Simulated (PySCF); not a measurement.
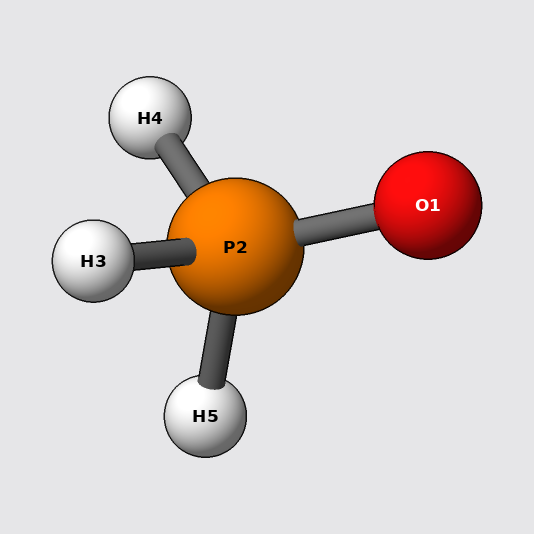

The questions are on ESP-fitted charges. The geometry was computed by an optimisation with PBE0-D3(BJ)/def2-SVP. No frequency run is at hand to confirm it as a minimum. Properties computed with PBE0/pcSseg-3, gas phase (PySCF 2.14.0).

Give the ESP-fitted charges atom by atom.

```tsv
atom	value (e)
O1	−0.57
P2	0.67
H3	−0.04
H4	−0.03
H5	−0.04
```

Run time: the PBE0/pcSseg-3 NMR shielding run behind this (5 atoms in its input) took 16 s (wall time) on one thread (processor not recorded).
